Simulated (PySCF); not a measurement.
Atomic calculation for Ga

System: Ga, configuration 1s2 2s2 2p6 3s2 3p6 3d10 4s2 4p1, multiplicity 2.
Method: unrestricted CAM-B3LYP, def2-TZVPPD, non-relativistic, point nucleus (PySCF).

### Summary

```tsv
quantity	value
outcome	converged
total energy	−1924.9254 hartree
kinetic energy	1921.5888 hartree
⟨S²⟩	0.753
⟨L²⟩	2.01
SCF iterations	7
hardware	1 CPU thread, shared host
CPU time	0.74 s (integrals apart)
```

### The input
```python
from pyscf import gto, scf, dft, mp, cc
import basis_set_exchange as bse
mol = gto.M(atom="Ga 0 0 0", charge=0, spin=1, symmetry="D2h",
            basis=gto.basis.parse(bse.get_basis("def2-TZVPPD", elements=["Ga"], fmt="nwchem")))
mf = dft.UKS(mol, xc="CAMB3LYP")
mf.irrep_nelec = {'Ag': (6, 6), 'B1g': (1, 1), 'B2g': (1, 1), 'B3g': (1, 1), 'B1u': (2, 2), 'B2u': (3, 2), 'B3u': (2, 2)}
mf.kernel()
```

The script is an equivalent of what the driver set up; the driver started from orbitals of its own, so the log can be shorter than this script's would be, and it computed the properties (radii, ⟨L²⟩, response) afterwards. It held the occupations shell by shell, which the script's counts by irreducible representation don't always enforce.

### The program's output (extracts)
```
damping factor = 0
level_shift factor = 0
DIIS = <class 'pyscf.scf.diis.CDIIS'>
diis_start_cycle = 1
diis_space = 10
diis_damp = 0
SCF conv_tol = 1e-09
SCF conv_tol_grad = None
number electrons alpha = 16  beta = 15
XC functionals = CAMB3LYP
    T. Yanai, D. P. Tew, and N. C. Handy.,  Chem. Phys. Lett. 393, 51 (2004)
cycle= 1 E= -1924.92095420862  delta_E= -0.00934  |g|= 0.184  |ddm|= 0.209
cycle= 2 E= -1924.91900059796  delta_E= 0.00195  |g|= 0.216  |ddm|= 0.173
cycle= 3 E= -1924.92540137165  delta_E= -0.0064  |g|= 0.00578  |ddm|= 0.0845
cycle= 4 E= -1924.9254088034  delta_E= -7.43e-06  |g|= 0.000497  |ddm|= 0.00537
cycle= 5 E= -1924.92540890664  delta_E= -1.03e-07  |g|= 4.91e-05  |ddm|= 0.000655
cycle= 6 E= -1924.92540890814  delta_E= -1.5e-09  |g|= 3.46e-06  |ddm|= 9.36e-05
cycle= 7 E= -1924.92540890817  delta_E= -3.09e-11  |g|= 5.49e-07  |ddm|= 1.87e-05
converged SCF energy = -1924.92540890817  <S^2> = 0.75337864  2S+1 = 2.0033758
```

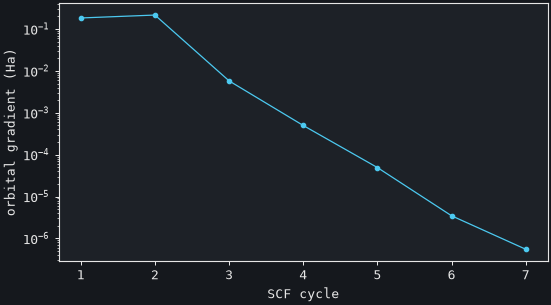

Convergence: orbital gradient against the SCF cycle. The residual falls almost steadily, with no more than small rises or pauses. It goes from 0.18 to 5.5×10⁻⁷ in 7 steps.

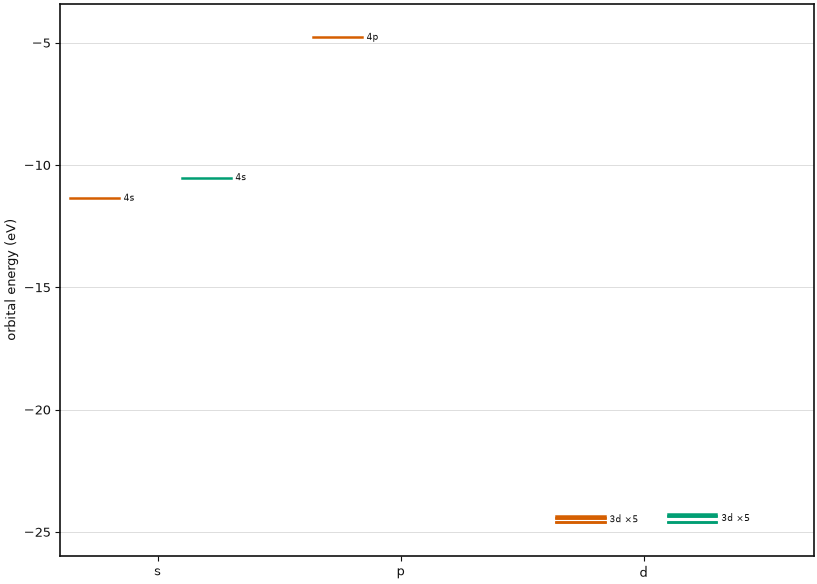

Orbital energies of the mean field, from the top down to −24.6 eV, by angular momentum, α spin at the left of each column and β at the right; ×n counts the orbitals under one label. The highest filled orbital is 4p α at −4.78 eV, the lowest empty one p α at −0.830 eV.
